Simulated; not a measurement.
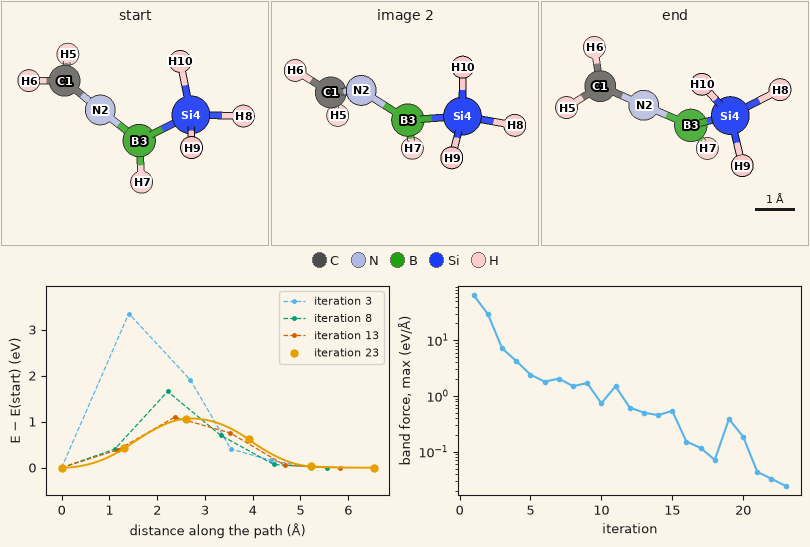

A nudged-elastic-band calculation for CH$_{6}$BNSi. Images are numbered from 0 (start) to 5 (end). The plot follows the band through its iterations. The picture is a ball-and-stick view, seen at a tilt.

Theory: RKS PBE0-D4/6-31G*. Settings: 4 movable images; no climbing image; force threshold 0.03 eV/Å; iteration limit 60; starting path through a guess of the saddle point.

Did the band converge, and can the barrier be trusted?

The run is converged, with reservations. The band converged in 23 iterations. The largest component of the band force went from 64 to 0.024 eV/Å. No image climbed, so unless symmetry puts the highest image on the saddle point, the true maximum along this path can be higher. The first iteration put the highest image at 20.92 eV. The two ends have the same energy, and the highest point, image 2, lies 1.07 eV above the start.

The run took 3.8 min on 1 thread of Arm Neoverse V2, with other jobs on the host, peak memory 0.15 GiB.
